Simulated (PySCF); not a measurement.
**C6H4F2N (SMILES [NH]c1cc(F)ccc1F) (doublet): density, localisation and related maps**

```xyz
13

N     2.4318   -0.4295   -0.2321
C     1.1593   -0.1990   -0.1136
C     0.6420    1.0685   -0.5321
C    -0.6932    1.3353   -0.4177
F    -1.1629    2.5318   -0.8153
C    -1.6092    0.4153    0.0990
C    -1.1512   -0.8286    0.5177
C     0.1840   -1.1236    0.4151
F     0.6290   -2.3255    0.8195
H     2.7172   -1.3527    0.0879
H     1.3332    1.7905   -0.9334
H    -2.6518    0.6795    0.1658
H    -1.8324   -1.5614    0.9215
```

Geometry: GFN2-xTB.

Level of theory: UKS B3LYP, pcH-1 on C F H N, non-relativistic, mean-field spin-orbit, GIAO in PySCF 2.14.0, density-fitted response routines.

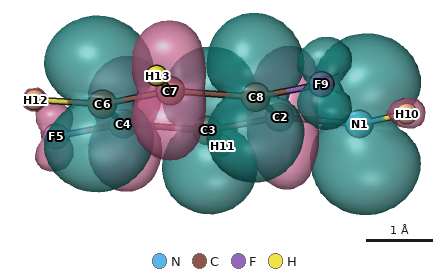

Figure 1. Isosurfaces of the spin density (α minus β) at +0.015 (teal) and −0.015 e/Å³ (pink), seen from one side.

### Where is the unpaired spin?

The unpaired spin (1 electron) lies mostly on N1 (about 0.5), C6 (about 0.2), C8 (about 0.2) and C3 (about 0.2), in electrons by Hirshfeld's partition.

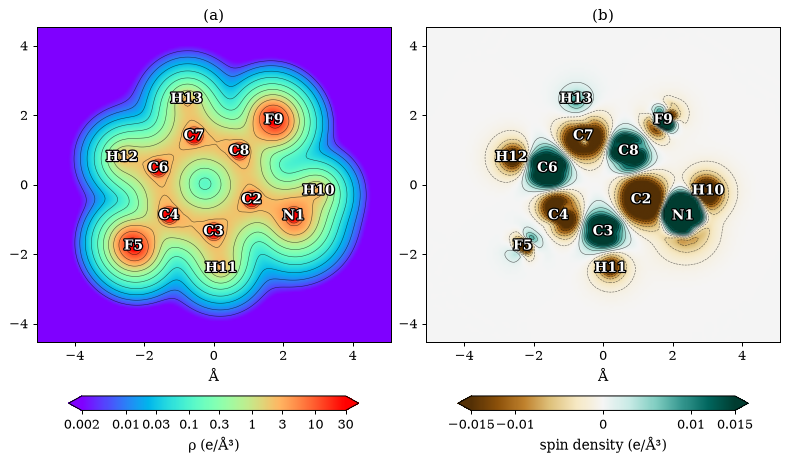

Figure 2. (a) electron density; (b) spin density (α minus β) on the molecular plane.

### What do the fields say about this system?

- Atoms in the plane: N, C, F and H.
- C–N (1.30 Å): ρ is about 2.6 e/Å³ halfway.
- C–F (1.34 Å): ρ is about 2.3 e/Å³ halfway.
- C–C (1.37 Å): ρ is about 2.2 e/Å³ halfway.
- N–H (1.02 Å): the density is about 2.9 e/Å³ at the midpoint.
- C–C (1.43 Å): the density is about 2 e/Å³ at the midpoint.

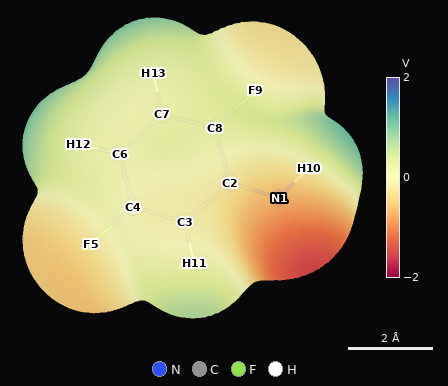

Figure 3. The molecular electrostatic potential painted on the density surface at 0.001 e/bohr³, seen at a tilt; red is negative and blue positive.

### Where is the surface potential most negative and most positive?

The most negative region (about −1.5 V) lies over N1, the most positive (about +1.2 V) over H10, H12 and H13. N1 is a likely acceptor of a hydrogen bond.

Run time: the PySCF run behind this (13 atoms in its input) took 2.7 min of wall time on one thread of Intel Xeon at 2.5 GHz, with a peak memory of 0.96 GiB. The host was shared with other jobs, which can slow a run.
